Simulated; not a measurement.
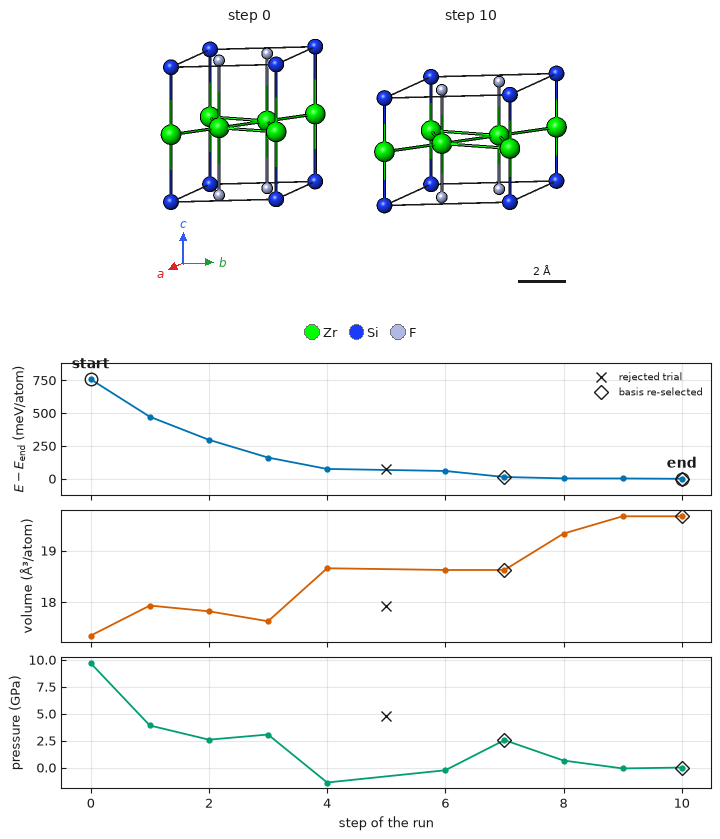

First and last geometry of a relaxation of a crystal of Zr₃SiF₂ (a generated structure, set up in P6/mmm) (coarse preliminary run), with the history of the run. The picture is a ball-and-stick view of the cell of the calculation, seen slightly off an axis.

The calculation used DFT PBE, scalar-relativistic, plane waves, PAW.

Input file:
```yaml
crystal:
  lattice:
    - [4.53473204, 0.0, 0.0]
    - [-2.26736602, 3.92719314, 0.0]
    - [0.0, 0.0, 5.84494915]
  atoms:
    - { symbol: Zr, position: [0.33333333, 0.66666667, 0.5] }
    - { symbol: Zr, position: [0.66666667, 0.33333333, 0.5] }
    - { symbol: Zr, position: [0.0, 0.0, 0.5] }
    - { symbol: Si, position: [0.0, 0.0, 0.0] }
    - { symbol: F, position: [0.33333333, 0.66666667, 0.0] }
    - { symbol: F, position: [0.66666667, 0.33333333, 0.0] }
basis:
  ecutwfc: 420
kpoints:
  mp_grid: { grid: [6, 6, 4] }
hamiltonian:
  xc: pbe
scf:
  occupations: { method: gaussian, width: 0.1 }
  lower_state_search: "off"
output:
  forces: true
  stress: true
  eigenvalues: true
relax:
  adjacent_minimum: "off"
  f_tol: 0.04
  max_steps: 70
  cell: { stress_tol: 0.4 }
```

Launched with:
```bash
dft run input.yaml --threads 1 --pin off --max-ram 2560MiB --backend cpu --events-out ev --progress --plain --runs-dir out
```

Question: Read the history and describe the run.

Answer: It converged. The energy falls by 758 meV per atom in 7 accepted moves (10 points after the start). All forces vanish by symmetry, so only the cell relaxes. Pressure: 9.70 GPa at the start and 0.01 GPa at the end. The line search rejected the trial step at point 5 of the run, counted from 0. The SCF was repeated twice at an unchanged geometry on a basis and grid sized afresh for the cell, which shifted the energy by 46.1 meV per atom at most. The atoms keep their places relative to the cell (all moves are under 0.005 Å). The drawn cell changes as follows: a = b 4.535 → 5.410 Å (+19.3 %), c 5.845 → 4.657 Å (−20.3 %); the volume changes by +13.4 %. Among the contacts that change: Zr1–F5 2.922 → 2.329 Å, Zr3–Si4 2.922 → 2.329 Å, Zr1–Zr2 2.618 → 3.123 Å. The space group stays P6/mmm (No. 191).

Run time: the PBE cell relaxation behind this (6 atoms in its input) needed 1.7 min (wall time) on one thread of AMD EPYC 7R43 (Zen 3), with a peak memory of 0.46 GiB. The host was shared, so the time is rough. The program was a development build.
